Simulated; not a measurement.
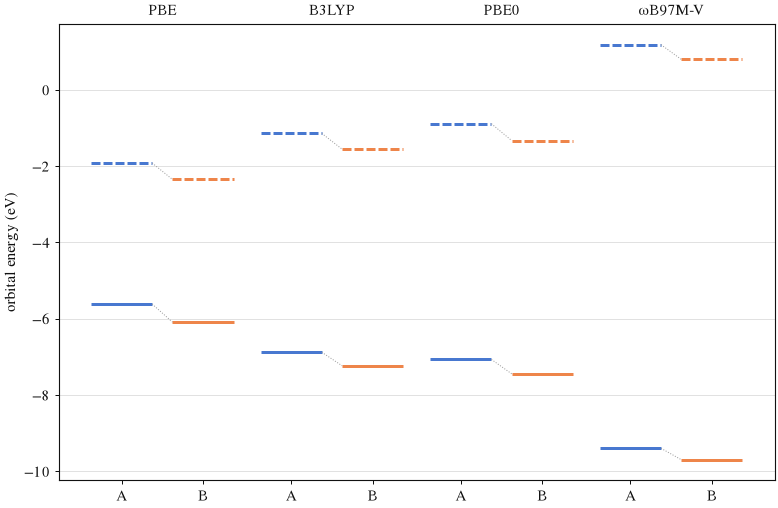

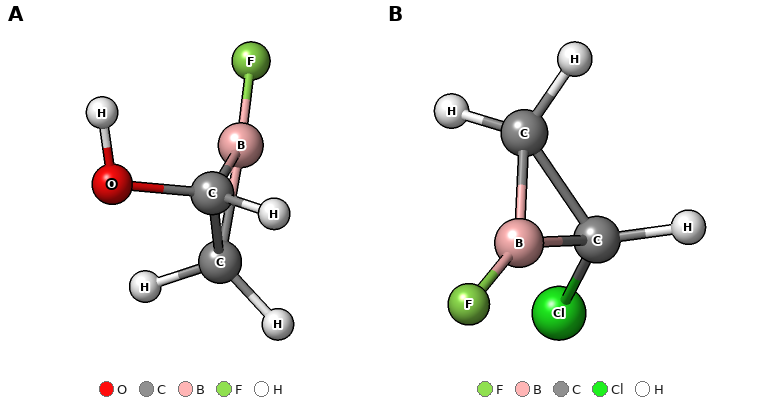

One change: A, C₂H₄BFO (SMILES O[C@H]1CB1F), becomes B, C₂H₃BClF (SMILES FB1C[C@@H]1Cl). OH on C is replaced by Cl. HOMO (solid) and LUMO (dashed) computed in def2-TZVPP at PBE0-D4/def2-TZVP geometries, both minima by their frequencies, gas phase. Empty levels above zero depend strongly on the basis.

Q: What does the change do to HOMO and LUMO?

A: PBE: the HOMO falls by 0.47 eV, the LUMO falls by 0.43 eV, and the separation goes from 3.70 to 3.74 eV. B3LYP: the HOMO falls by 0.36 eV, the LUMO falls by 0.42 eV, and the separation goes from 5.74 to 5.68 eV. PBE0: the HOMO falls by 0.38 eV, the LUMO falls by 0.44 eV, and the separation goes from 6.18 to 6.11 eV. ωB97M-V: the HOMO falls by 0.30 eV, the LUMO falls by 0.39 eV, and the separation goes from 10.58 to 10.49 eV.

Q: Do the functionals agree on the effect?

A: They agree on the direction for both levels; the HOMO shift lies between −0.47 and −0.30 eV and the LUMO shift between −0.44 and −0.39 eV, while the separations themselves differ by up to 6.9 eV between functionals.
